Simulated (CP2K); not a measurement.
# C3H7BN− (SMILES [BH3-]C(C)C#N): IPEA1-xTB

What is the vertical electron affinity of C3H7BN− at IPEA1-xTB? 

The calculation is run with CP2K 2026.2.

2 further runs of the same task are left out: 1 that didn't finish, 1 set aside as unsound or not needed.

### Step 1. The system as given

C3H7BN− has 12 atoms, charge -1, and is taken as a singlet. As SMILES, `[BH3-]C(C)C#N`. The coordinates come from a GFN2-xTB relaxation.

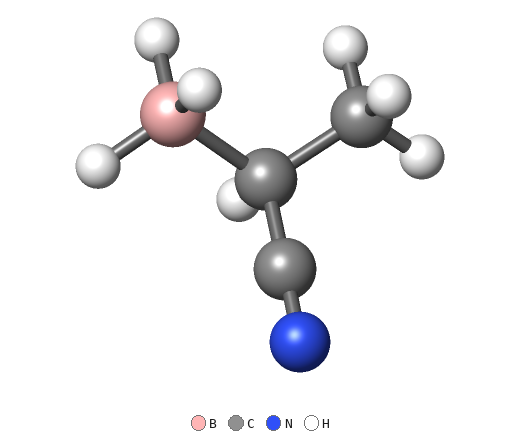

The structure, seen from a chosen angle (boron pink, carbon grey, nitrogen blue, hydrogen white).

### Step 2. A single-point energy at IPEA1-xTB

molecule.pdb reads:

```
HETATM    1 B    MOL A   1      -1.292  -0.532  -0.379  1.00  0.00           B
HETATM    2 C    MOL A   1      -0.027   0.265   0.423  1.00  0.00           C
HETATM    3 C    MOL A   1       1.322  -0.401   0.151  1.00  0.00           C
HETATM    4 C    MOL A   1       0.002   1.623   0.034  1.00  0.00           C
HETATM    5 N    MOL A   1       0.016   2.729  -0.299  1.00  0.00           N
HETATM    6 H    MOL A   1      -2.342   0.016  -0.112  1.00  0.00           H
HETATM    7 H    MOL A   1      -1.305  -1.678   0.033  1.00  0.00           H
HETATM    8 H    MOL A   1      -1.096  -0.517  -1.576  1.00  0.00           H
HETATM    9 H    MOL A   1      -0.244   0.226   1.498  1.00  0.00           H
HETATM   10 H    MOL A   1       1.277  -1.447   0.454  1.00  0.00           H
HETATM   11 H    MOL A   1       1.543  -0.369  -0.916  1.00  0.00           H
HETATM   12 H    MOL A   1       2.147   0.083   0.689  1.00  0.00           H
END
```

gas.inp reads:

```
&GLOBAL
  PROJECT_NAME gas
  RUN_TYPE ENERGY
  PRINT_LEVEL MEDIUM
&END GLOBAL

&FORCE_EVAL
  METHOD QUICKSTEP
  &DFT
    CHARGE -1
    # Quickstep
    &QS
      METHOD XTB
      EPS_DEFAULT 1.0E-10
      &XTB
        GFN_TYPE TBLITE
        &TBLITE
          METHOD IPEA1
        &END TBLITE
        CHECK_ATOMIC_CHARGES F
      &END XTB
    &END QS
    # no periodic images
    &POISSON
      PERIODIC NONE
      POISSON_SOLVER ANALYTIC
    &END POISSON
    &SCF
      SCF_GUESS ATOMIC
      EPS_SCF 1.0E-06
      MAX_SCF 150
      ADDED_MOS 8
      &DIAGONALIZATION
        ALGORITHM STANDARD
      &END DIAGONALIZATION
      &MIXING
        METHOD DIRECT_P_MIXING
        ALPHA 0.4
      &END MIXING
      &SMEAR ON
        METHOD FERMI_DIRAC
        ELECTRONIC_TEMPERATURE [K] 300
      &END SMEAR
    &END SCF
    # extra output
    &PRINT
      &MOMENTS
        PERIODIC F
        REFERENCE COM
        MAX_MOMENT 1
      &END MOMENTS
      &MO ON
        ENERGIES T
        OCCUPATION_NUMBERS T
        NDIGITS 6
        &EACH
          QS_SCF 0
        &END EACH
        ADD_LAST NUMERIC
      &END MO
      &HIRSHFELD OFF
      &END HIRSHFELD
    &END PRINT
  &END DFT
  &SUBSYS
    &CELL
      ABC 20.5 20.4 19.1
      PERIODIC NONE
    &END CELL
    &TOPOLOGY
      COORD_FILE_NAME molecule.pdb
      COORD_FILE_FORMAT PDB
      CONN_FILE_FORMAT OFF
      &CENTER_COORDINATES
      &END CENTER_COORDINATES
    &END TOPOLOGY
  &END SUBSYS
&END FORCE_EVAL
```

Command:

```sh
$ OMP_NUM_THREADS=1 cp2k.psmp gas.inp > gas.out
```

The log of the run:

```text
CP2K| version string:                                       CP2K version 2026.2
 CP2K| Input file name                                                   gas.inp

 GLOBAL| Basis set file name                                           BASIS_SET
 GLOBAL| Potential file name                                           POTENTIAL
 GLOBAL| Coordinate file name                                       molecule.pdb
 GLOBAL| Method name                                                        CP2K
 GLOBAL| Project name                                                        gas
 GLOBAL| Run type                                                         ENERGY
 GLOBAL| FFT library                                                       FFTW3
 GLOBAL| Diagonalization library                                       ScaLAPACK
 GLOBAL| Global print level                                               MEDIUM
 GLOBAL| Total number of message passing processes                             1
 GLOBAL| Number of threads for this process                                    1
 GLOBAL| CPU model name           Intel(R) Xeon(R) Platinum 8259CL CPU @ 2.50GHz

 CELL| Volume [angstrom^3]:                                          7987.620000
 CELL| Vector a [angstrom]:      20.500     0.000     0.000   |a| =    20.500000
 CELL| Vector b [angstrom]:       0.000    20.400     0.000   |b| =    20.400000
 CELL| Vector c [angstrom]:       0.000     0.000    19.100   |c| =    19.100000
 CELL| Angle (b,c), alpha [degree]:                                    90.000000
 CELL| Angle (a,c), beta  [degree]:                                    90.000000
 CELL| Angle (a,b), gamma [degree]:                                    90.000000
 CELL| Numerically orthorhombic:                                             YES
 CELL| Periodicity                                                          NONE

                  #####   #####        #     #   #     #       #
                 #     # #     #      #    ##### #     #   # #####  ####
                 #     # #           #       #   ###   #       #   #    #
                 #     #  #####     #        #   #  #  #   #   #   ######
                 #   # #       #   #         #   #   # #   #   #   #
                 #    #  #     #  #          #   #  #  # # #   #    #   #
                  #### #  #####  #           #   ###   ##  #   #     ###

                                   IPEA1-xTB
                                 Version 0.0

 xTB| Parameter file                                             xTB1_parameters
 xTB| Basis expansion STO-NG                                                   6
 xTB| Basis expansion STO-NG for Hydrogen                                      4
 xTB| Repulsive pair potential accuracy                               0.1000E-09
 xTB| Repulsive enhancement factor                                      0.000000
 xTB| Halogen interaction potential                                            T
 xTB| Halogen interaction potential cutoff radius                         20.000
 xTB| Nonbonded interactions                                                   F
 xTB| vdW potential type:                                              DFTD3(BJ)
 xTB| D3 Dispersion: Parameter                                         dftd3.dat
 xTB| Huckel constants ks kp kd                        1.850     2.250     2.000
 xTB| Huckel constants ksp k2sh                                  2.080     2.850
 xTB| Mataga-Nishimoto exponent                                            2.000
 xTB| Repulsion potential exponent                                         1.500
 xTB| Coordination number scaling kcn(s) kcn(p) kc     0.006    -0.003    -0.005
 xTB| Electronegativity scaling                                           -0.007
 xTB| Halogen potential scaling kxr kx2                          1.300     0.440
 xTB| SCC mixer:                                                       AUTO
 xTB| tblite accuracy:                                                 1.000E+00
 xTB| tblite SCC mixer damping:                                            0.400
 xTB| tblite SCC mixer iterations:                                           250
 xTB| tblite SCC mixer memory:                                               250
 xTB| tblite SCC mixer solver:                                         GVD
 xTB| tblite SCC mixer omega0:                                         1.000E-02
 xTB| tblite SCC mixer min weight:                                     1.000E+00
 xTB| tblite SCC mixer max weight:                                     1.000E+05
 xTB| tblite SCC mixer weight factor:                                  1.000E-02

 ATOMIC KIND INFORMATION

  1. Atomic kind: B                                     Number of atoms:       1

     Orbital Basis Set                                                 B _STO-9G

       Number of orbital shell sets:                                           3
       Number of orbital shells:                                               3
       Number of primitive Cartesian functions:                               21
       Number of Cartesian basis functions:                                    5
       Number of spherical basis functions:                                    5
       Norm type:                                                              3

     AE Potential information for                                          Boron
       Gaussian exponent of the core charge distribution:               2.974420
       Electronic configuration (s p d ...):                       2   1   0   0

  2. Atomic kind: C                                     Number of atoms:       3

[... 100 lines left out ...]
 POISSON| Solver                                                        ANALYTIC
 POISSON| Periodicity                                                       NONE

 Extrapolation method: initial_guess

 Number of electrons:                                                         28
 Number of occupied orbitals:                                                 14
 Number of molecular orbitals:                                                39

 Number of orbital functions:                                                 39
 Number of independent orbital functions:                                     39

 SCF WAVEFUNCTION OPTIMIZATION

  Step     Update method      Time    Convergence         Total energy    Change
  ------------------------------------------------------------------------------
     1 TBLite/Diag 0.40E+00    0.0     3.98753774       -18.2629146746 -1.83E+01
     2 TBLite/Diag 0.40E+00    0.0     3.91661807       -13.2318985227  5.03E+00
     3 TBLite/Diag 0.40E+00    0.0     0.19525807       -14.2954635383 -1.06E+00
     4 TBLite/Diag 0.40E+00    0.0     0.11764101       -15.3547152763 -1.06E+00
     5 TBLite/Diag 0.40E+00    0.0     0.85285524       -16.6955356611 -1.34E+00
     6 TBLite/Diag 0.40E+00    0.0     0.27719643       -16.8576010686 -1.62E-01
     7 TBLite/Diag 0.40E+00    0.0     0.01993318       -16.8526064039  4.99E-03
     8 TBLite/Diag 0.40E+00    0.0     0.08848189       -16.8570532575 -4.45E-03
     9 TBLite/Diag 0.40E+00    0.0     0.00438753       -16.8563574460  6.96E-04
    10 TBLite/Diag 0.40E+00    0.0     0.02443813       -16.8498638682  6.49E-03
    11 TBLite/Diag 0.40E+00    0.0     0.04092616       -16.8582881559 -8.42E-03
    12 TBLite/Diag 0.40E+00    0.0     0.00404153       -16.8588962126 -6.08E-04
    13 TBLite/Diag 0.40E+00    0.0     0.02322755       -16.8600769976 -1.18E-03
    14 TBLite/Diag 0.40E+00    0.0     0.00101510       -16.8600869730 -9.98E-06
    15 TBLite/Diag 0.40E+00    0.0     0.00104930       -16.8600918259 -4.85E-06
    16 TBLite/Diag 0.40E+00    0.0     0.00022229       -16.8600920333 -2.07E-07
    17 TBLite/Diag 0.40E+00    0.0     0.00004124       -16.8600920391 -5.83E-09
    18 TBLite/Diag 0.40E+00    0.0     0.00000019       -16.8600920391 -2.63E-13

  *** SCF run converged in    18 steps ***

  Core Hamiltonian energy:                                    -17.28928619065625
  Repulsive potential energy:                                   0.33019182262763
  Electrostatic energy:                                         0.10288368191951
  Self-consistent dispersion energy:                            0.00000000000000
  Non-self consistent dispersion energy:                       -0.00388135300871
  Correction for halogen bonding:                               0.00000000000000
  Electronic entropic energy:                                  -0.00000000000000
  Fermi energy:                                                -0.11358515091273

  Total energy:                                               -16.86009203911782
  Total energy (extrapolated to T->0):                        -16.86009203911782

 MULLIKEN POPULATION ANALYSIS

  # Atom   Element   Kind        Atomic population                    Net charge
       1     B          1                 3.302035                     -0.302035
       2     C          2                 4.028556                     -0.028556
       3     C          2                 4.047762                     -0.047762
[... 8 lines of this table left out ...]
      12     H          4                 1.010481                     -0.010481
 # Total charge                          28.000000                     -1.000000

 TB_DIPOLE| Dipole type                                             non-periodic
 TB_DIPOLE| Ref. Point [Bohr]      19.60442303      19.57946451      18.09519536
 TB_DIPOLE| Moment [a.u.]           1.77274850       0.63917003       0.77733369
 TB_DIPOLE| Moment [Debye]          4.50587683       1.62460801       1.97578496
 TB_DIPOLE| Derivative [a.u.]       0.00000000       0.00000000       0.00000000

 MO| EIGENVALUES AND OCCUPATION NUMBERS
 MO|
 MO|  Index      Eigenvalue [a.u.]        Eigenvalue [eV]             Occupation
 MO|      1              -0.801810             -21.818349               2.000000
 MO|      2              -0.700993             -19.074977               2.000000
 MO|      3              -0.607613             -16.533996               2.000000
[... 35 lines of this table left out ...]
 MO|     39             113.247961            3081.633745               0.000000
 MO| Sum:                                                              28.000000
 MO| E(Fermi):           -0.113585 a.u.         -3.090809 eV
 MO| Band gap:            0.217877 a.u.          5.928735 eV

 ENERGY| Total FORCE_EVAL ( QS ) energy [hartree]            -16.860092039117824

 MEMORY| Estimated peak process memory [MiB]                                 192

 -------------------------------------------------------------------------------
 ----                             MULTIGRID INFO                            ----
 -------------------------------------------------------------------------------
 total grid count     :          5550              cutoff [a.u.]            1.00

 -------------------------------------------------------------------------------
 -                                                                             -
 -                                T I M I N G                                  -
 -                                                                             -
 -------------------------------------------------------------------------------
 SUBROUTINE                       CALLS  ASD         SELF TIME        TOTAL TIME
                                MAXIMUM       AVERAGE  MAXIMUM  AVERAGE  MAXIMUM
 CP2K                                 1  1.0    0.008    0.008    0.131    0.131
 qs_energies                          1  2.0    0.000    0.000    0.100    0.100
 scf_env_do_scf                       1  3.0    0.000    0.000    0.090    0.090
 scf_env_do_scf_inner_loop           18  4.0    0.004    0.004    0.090    0.090
 qs_scf_new_mos                      18  5.0    0.000    0.000    0.077    0.077
 calculate_dm_sparse                 19  6.0    0.000    0.000    0.037    0.037
 cp_dbcsr_plus_fm_fm_t               19  7.0    0.000    0.000    0.037    0.037
 dbcsr_multiply_generic              19  8.0    0.001    0.001    0.026    0.026
 copy_dbcsr_to_fm                    37  6.4    0.001    0.001    0.020    0.020
 dbcsr_complete_redistribute         75  8.2    0.009    0.009    0.019    0.019
 qs_init_subsys                       1  2.0    0.003    0.003    0.017    0.017
 eigensolver                         19  6.0    0.001    0.001    0.017    0.017
 make_m2s                            38  9.0    0.001    0.001    0.014    0.014
 qs_diis_b_step                      17  6.0    0.001    0.001    0.013    0.013
 cp_fm_syevd                         19  7.0    0.000    0.000    0.012    0.012
 -------------------------------------------------------------------------------

 -------------------------------------------------------------------------------
```

Run time: 1.4 s. Hardware: 1 thread of Intel Xeon Platinum 8259CL at 2.50GHz (Skylake/Cascade Lake), shared host; peak memory 0.19 GiB.

[end of part 1 of 2]
